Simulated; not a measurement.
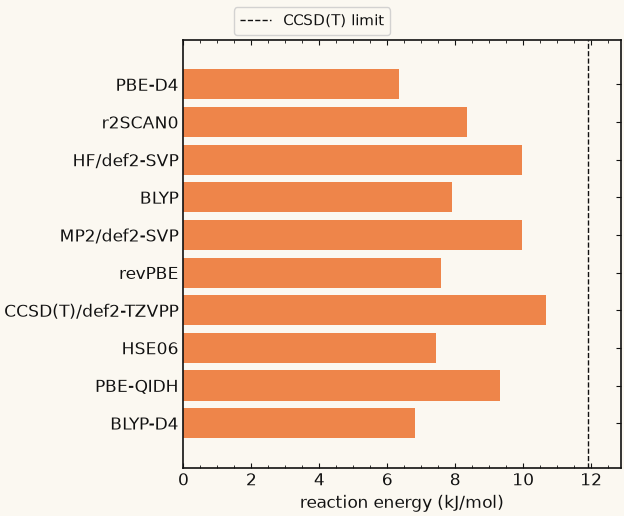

Electronic reaction energy of BSiH₃OBrCl ([SiH3]OB(Cl)Br) + H₂S (S) → BSiH₄SOCl ([SiH3]OB(S)Cl) + HBr (Br) (SMILES in brackets) at several levels (functionals in def2-TZVPP unless a basis is named), isolated molecules at PBE0-D4 triple-zeta geometries, minima by their frequencies, no zero-point or thermal terms. The line is frozen-core CCSD(T) at the basis limit (MP2 extrapolated from triple and quadruple zeta, plus CCSD(T) less MP2 in a smaller set). PBE-QIDH holds a correlation term that converges slowly with the basis, so part of the distance to the limit is basis error. No dispersion term is added to r2SCAN0, BLYP, revPBE, HSE06 and PBE-QIDH. The distance of HF/def2-SVP, MP2/def2-SVP and CCSD(T)/def2-TZVPP to the limit includes basis error.

Question: Which level comes closest to the line (CCSD(T) limit), and which misses most?

Answer: Closest CCSD(T)/def2-TZVPP (10.7 kJ/mol), against 11.9 kJ/mol; farthest PBE-D4 (6.4 kJ/mol).

Question: Give the values.

Answer:
| level | kJ/mol | less CCSD(T) limit |
| --- | --- | --- |
| PBE-D4 | 6.4 | −5.6 |
| r2SCAN0 | 8.4 | −3.6 |
| HF/def2-SVP | 10.0 | −1.9 |
| BLYP | 7.9 | −4.0 |
| MP2/def2-SVP | 10.0 | −2.0 |
| revPBE | 7.6 | −4.3 |
| CCSD(T)/def2-TZVPP | 10.7 | −1.2 |
| HSE06 | 7.4 | −4.5 |
| PBE-QIDH | 9.3 | −2.6 |
| BLYP-D4 | 6.8 | −5.1 |
| CCSD(T) limit | 11.9 | 0.0 |

Known limits of this run: no scalar relativity up to krypton; outer-core shells are correlated without core-valence functions, which makes the correlated values less sure; one conformer of each flexible molecule.
